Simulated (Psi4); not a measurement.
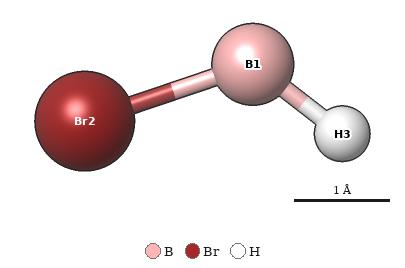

**Figure 1.** The structure as given in the input (ball-and-stick view, seen on its broad side; atoms are numbered from 1 in the order of the input). Bond lengths as drawn: B–Br 1.87 Å and B–H 1.19 Å.

# Run report: BHBr, single-point calculation (part 1 of 2)

The run: single-point calculation of BHBr, multiplicity 2, SMILES [BH]Br. Method and program: CCSD/6-31G*, UHF (Psi4 1.11).

The geometry comes from this level: PBE0-D4/def2-TZVP.

## The input (run.py)
```python
import psi4

psi4.set_memory('1600 MB')
psi4.set_num_threads(1)
psi4.set_output_file('output.dat', False)

m = psi4.geometry("""
0 2
B     -0.094500    -0.523000    -0.115700
Br     1.181000     0.563200     0.709800
H     -1.097400    -0.105000    -0.607300
symmetry c1
""")

psi4.set_options({
    'basis': '6-31G*',
    'reference': 'uhf',
    'scf_type': 'pk',
    'num_frozen_docc': 10,
    'diis': False,
    'scf_initial_accelerator': 'none',
    'maxiter': 80,
})

e, wfn = psi4.energy("ccsd", return_wfn=True)
print(f'total energy {e:.8f} hartree = {e * 27.211386:.5f} eV')
```

Run as:
```bash
python run.py
```

## The program's output
```
Psi4 1.11 release

   => Loading Basis Set <=

    Name: 6-31G*
    Role: ORBITAL
    Keyword: BASIS

         ---------------------------------------------------------
                                   SCF
                              UHF Reference
                        1 Threads,   1525 MiB Core
         ---------------------------------------------------------

  ==> Geometry <==

    Molecular point group: c1
    Full point group: Cs

    Geometry (in Angstrom), charge = 0, multiplicity = 2:

       Center              X                  Y                   Z               Mass
    ------------   -----------------  -----------------  -----------------  -----------------
         B           -1.302180123604    -0.952886260742     0.000000000000    11.009305360000
         BR           0.212538433021     0.139729240803    -0.000000000000    78.918337600000
         H           -2.418159023378    -0.532417397139    -0.000000000000     1.007825032230

  Running in c1 symmetry.

  Rotational constants: A =     19.86685  B =      0.43113  C =      0.42198 [cm^-1]
  Rotational constants: A = 595593.16771  B =  12925.05645  C =  12650.52551 [MHz]
  Nuclear repulsion =   58.623728353523035

  Charge       = 0
  Multiplicity = 2
  Electrons    = 41
  Nalpha       = 21
  Nbeta        = 20

  ==> Algorithm <==

  SCF Algorithm Type is PK.
  DIIS disabled.
  MOM disabled.
  Fractional occupation disabled.
  Guess Type is SAD.
  Energy threshold   = 1.00e-08
  Density threshold  = 1.00e-08
  Integral threshold = 1.00e-12

  ==> Primary Basis <==

  Basis Set: 6-31G*
    Blend: 6-31G*
    Number of shells: 20
    Number of basis functions: 52
    Number of Cartesian functions: 52
    Spherical Harmonics?: false
    Max angular momentum: 2

  ==> Integral Setup <==

  Using in-core PK algorithm.
   Calculation information:
      Number of atoms:                   3
      Number of AO shells:              20
      Number of primitives:             62
      Number of atomic orbitals:        52
      Number of basis functions:        52

      Integral cutoff                 1.00e-12
      Number of threads:                 1

  Performing in-core PK
  Using 1900262 doubles for integral storage.
  We computed 21742 shell quartets total.
  Whereas there are 22155 unique shell quartets.

  ==> DiskJK: Disk-Based J/K Matrices <==

    J tasked:                  Yes
    K tasked:                  Yes
    wK tasked:                  No
    Memory [MiB]:             1144
    Schwarz Cutoff:          1E-12

  Minimum eigenvalue in the overlap matrix is 7.2383407906E-04.
  Reciprocal condition number of the overlap matrix is 1.2874967326E-04.
    Using symmetric orthogonalization.

  ==> Pre-Iterations <==

  SCF Guess: Superposition of Atomic Densities via on-the-fly atomic UHF (no occupation information).

   -------------------------
    Irrep   Nso     Nmo
   -------------------------
     A         52      52
   -------------------------
    Total      52      52
   -------------------------

  ==> Iterations <==

                        Total Energy        Delta E     RMS |[F,P]|

   @UHF iter SAD: -2595.16596700134005   -2.59517e+03   0.00000e+00
   @UHF iter   1: -2597.12235299590247   -1.95639e+00   2.40745e-02
   @UHF iter   2: -2597.26716068766336   -1.44808e-01   1.34882e-02
   @UHF iter   3: -2597.31173796331586   -4.45773e-02   7.15305e-03
   @UHF iter   4: -2597.32425124092879   -1.25133e-02   3.84842e-03
   @UHF iter   5: -2597.32788291787347   -3.63168e-03   2.04994e-03
   @UHF iter   6: -2597.32890661699093   -1.02370e-03   1.09317e-03
   @UHF iter   7: -2597.32919853722206   -2.91920e-04   5.82013e-04
   @UHF iter   8: -2597.32928133588348   -8.27987e-05   3.09592e-04
   @UHF iter   9: -2597.32930498274254   -2.36469e-05   1.64758e-04
   @UHF iter  10: -2597.32931176187139   -6.77913e-06   8.76180e-05
   @UHF iter  11: -2597.32931372436860   -1.96250e-06   4.66291e-05
   @UHF iter  12: -2597.32931429981227   -5.75444e-07   2.48238e-05
   @UHF iter  13: -2597.32931447189958   -1.72087e-07   1.32229e-05
   @UHF iter  14: -2597.32931452478897   -5.28894e-08   7.06026e-06
   @UHF iter  15: -2597.32931454165191   -1.68629e-08   3.77220e-06
   @UHF iter  16: -2597.32931454727986   -5.62795e-09   2.02807e-06
   @UHF iter  17: -2597.32931454925711   -1.97724e-09   1.09239e-06
   @UHF iter  18: -2597.32931454999380   -7.36691e-10   5.96300e-07
   @UHF iter  19: -2597.32931455027665   -2.82853e-10   3.27324e-07
   @UHF iter  20: -2597.32931455039534   -1.18689e-10   1.84121e-07
   @UHF iter  21: -2597.32931455044309   -4.77485e-11   1.04811e-07
   @UHF iter  22: -2597.32931455046401   -2.09184e-11   6.18204e-08
   @UHF iter  23: -2597.32931455047265   -8.64020e-12   3.70482e-08
   @UHF iter  24: -2597.32931455047719   -4.54747e-12   2.30387e-08
   @UHF iter  25: -2597.32931455047947   -2.27374e-12   1.45034e-08
   @UHF iter  26: -2597.32931455047810    1.36424e-12   9.38487e-09
  Energy and wave function converged.

  ==> Post-Iterations <==

   @Spin Contamination Metric:   4.062405043E-03
   @S^2 Expected:                7.500000000E-01
   @S^2 Observed:                7.540624050E-01
   @S   Expected:                5.000000000E-01
   @S   Observed:                5.000000000E-01

    Orbital Energies [Eh]
    ---------------------

    Alpha Occupied:

       1A   -490.045607     2A    -65.208990     3A    -58.569998
       4A    -58.569104     5A    -58.569016     6A     -9.867007
       7A     -7.690759     8A     -7.478235     9A     -7.472973
      10A     -7.472127    11A     -3.197603    12A     -3.195639
      13A     -3.194244    14A     -3.189271    15A     -3.189171
      16A     -1.047751    17A     -0.688338    18A     -0.541161
      19A     -0.468640    20A     -0.448468    21A     -0.345838

    Alpha Virtual:

      22A      0.062735    23A      0.207158    24A      0.301495
      25A      0.331415    26A      0.466520    27A      0.478401
      28A      0.481145    29A      0.548905    30A      0.582295
      31A      0.637815    32A      0.781026    33A      0.798943
      34A      0.800146    35A      0.801273    36A      0.885928
      37A      1.140219    38A      1.153968    39A      1.454216
      40A      1.530305    41A      1.636176    42A      1.935975
      43A      1.978168    44A      2.107354    45A      3.698981
      46A      5.296745    47A      5.297534    48A      5.360095
      49A      5.380013    50A      5.538329    51A      6.778718
      52A     92.345565

    Beta Occupied:

       1A   -490.045367     2A    -65.208783     3A    -58.569626
       4A    -58.569229     5A    -58.568396     6A     -9.866452
       7A     -7.669658     8A     -7.477597     9A     -7.473327
      10A     -7.470542    11A     -3.197343    12A     -3.195561
      13A     -3.193316    14A     -3.188925    15A     -3.188737
      16A     -1.039270    17A     -0.644602    18A     -0.518746
      19A     -0.448813    20A     -0.433394

    Beta Virtual:

      21A      0.099220    22A      0.104011    23A      0.222308
      24A      0.328059    25A      0.338090    26A      0.478733
      27A      0.480332    28A      0.490950    29A      0.561450
      30A      0.655524    31A      0.680416    32A      0.800275
      33A      0.803491    34A      0.805415    35A      0.808386
      36A      0.908162    37A      1.161298    38A      1.174245
      39A      1.514525    40A      1.600873    41A      1.662795
      42A      1.955823    43A      2.012857    44A      2.118658
      45A      3.728994    46A      5.297581    47A      5.298315
      48A      5.360393    49A      5.381960    50A      5.539203
      51A      6.779633    52A     92.345926

    Final Occupation by Irrep:
              A
    DOCC [    20 ]
    SOCC [     1 ]
    NA   [    21 ]
    NB   [    20 ]

  @UHF Final Energy: -2597.32931455047810

   => Energetics <=

    Nuclear Repulsion Energy =             58.6237283535230347
    One-Electron Energy =               -3731.4884629814696382
    Two-Electron Energy =                1075.5354200774681885
    Total Energy =                      -2597.3293145504785571

  UHF NO Occupations:
  HONO-2 :   19  A 1.9994608
  HONO-1 :   20  A 1.9990644
  HONO-0 :   21  A 1.0000000
  LUNO+0 :   22  A 0.0009356
  LUNO+1 :   23  A 0.0005392
  LUNO+2 :   24  A 0.0004269
  LUNO+3 :   25  A 0.0001073

Computation Completed

Properties will be evaluated at   0.000000,   0.000000,   0.000000 [a0]

Properties computed using the SCF density matrix

 Multipole Moments:

 ------------------------------------------------------------------------------------
     Multipole            Electronic (a.u.)      Nuclear  (a.u.)        Total (a.u.)
 ------------------------------------------------------------------------------------

 L = 1.  Multiply by 2.5417464519 to convert [e a0] to [Debye]
 Dipole X            :          2.5292460           -2.8160972           -0.2868512
 Dipole Y            :          0.7040816           -0.7678435           -0.0637619
 Dipole Z            :         -0.0000000           -0.0000000           -0.0000000
 Magnitude           :                                                    0.2938523

 ------------------------------------------------------------------------------------

	total time  =          1 seconds =       0.02 minutes
 MINTS: Wrapper to libmints.

   Calculation information:
      Number of threads:                 1
      Number of atoms:                   3
      Number of AO shells:              20
      Number of SO shells:              20
      Number of primitives:             62
      Number of atomic orbitals:        52
      Number of basis functions:        52

      Number of irreps:                  1
      Integral cutoff                 1.00e-12
      Number of functions per irrep: [  52 ]

 OEINTS: Overlap, kinetic, potential, dipole, and quadrupole integrals
         stored in file 35.

      Computing two-electron integrals...done
      Computed 418742 non-zero two-electron integrals.
        Stored in file 33.

	Wfn Parameters:
	--------------------
	Wavefunction         = CCSD
	Number of irreps     = 1
	Number of MOs        = 52
	Number of active MOs = 42
	AO-Basis             = NONE
	Semicanonical        = false
	Reference            = UHF
	Print Level          = 1
```

Timing: the Psi4 run behind this (3 atoms in its input) needed 23 s of wall time on one thread of Intel Xeon Platinum 8488C (Sapphire Rapids). The host was shared, so the time is rough.
